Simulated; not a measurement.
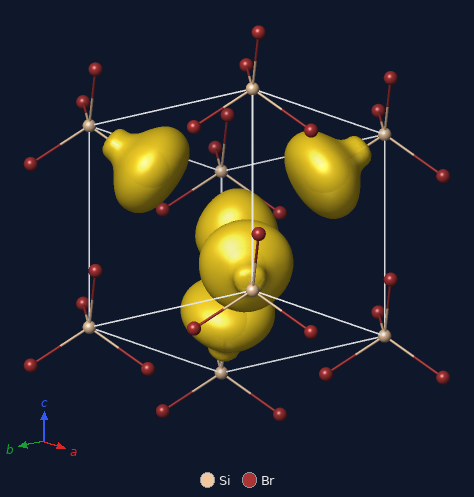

SiBr5. Isosurface of the ELF at 0.75 (yellow), seen at an oblique angle. Only the valence region is drawn (cores and ρ < 0.01 e/Å³ removed). Sticks mark near contacts.

Space group P-43m; a generated structure, not necessarily the stable one; computed without spin polarisation.

Theory: DFT PBE, scalar-relativistic, plane waves, PAW.

Core electrons are frozen (PAW), and the valence fields are smoothed inside the atomic spheres.

Input file:

```
crystal:
  lattice:
    - [6.2358554485, 0.0, 0.0]
    - [0.0, 6.2358554485, 0.0]
    - [0.0, 0.0, 6.2358554485]
  atoms:
    - { symbol: Si, position: [0.0, 0.0, 0.0] }
    - { symbol: Br, position: [0.7937605445, 0.7937605445, 0.2062394555] }
    - { symbol: Br, position: [0.7937605445, 0.2062394555, 0.7937605445] }
    - { symbol: Br, position: [0.2062394555, 0.7937605445, 0.7937605445] }
    - { symbol: Br, position: [0.2062394555, 0.2062394555, 0.2062394555] }
    - { symbol: Br, position: [0.5, 0.5, 0.5] }
basis:
  ecutwfc: 420
kpoints:
  mp_grid: { grid: [6, 6, 6] }
hamiltonian:
  xc: pbe
scf:
  occupations: { method: gaussian, width: 0.1 }
output:
  forces: true
  stress: true
  eigenvalues: true
  write_density: true
  write_potential: true
  elf: true
  volumetric_format: npy
relax:
  adjacent_minimum: "off"
  f_tol: 0.01
  max_steps: 80
  cell: { stress_tol: 0.05 }
```

Command:

```sh
dft run input.yaml --threads 1 --pin off --max-ram 2560MiB --backend cpu --events-out ev --progress --plain --runs-dir out
```

Below, planes, directions and counts refer to the conventional cell (a = 6.47 Å, b = 6.47 Å, c = 6.47 Å, α = 90.00°, β = 90.00°, γ = 90.00°).

The fields are those of the run's last geometry, not of the input's.

Where are the electrons localised?

The ELF exceeds this value in four regions on Br in which the atom's valence shell and bonds are merged and one region wrapped around Br (its valence shell), counted in one cell of 6 atoms. Regions shared between cells count once.

Values along some short contacts:
Si–Br (2.22 Å): the ELF peaks at about 0.85 between the atoms.

Timing: the PBE cell relaxation behind this (6 atoms in its input) needed 2.8 min of wall time on one thread of Intel Xeon at 2.5 GHz (Skylake/Cascade Lake), with a peak memory of 0.48 GiB. The host was shared with other jobs. The program was a development build.
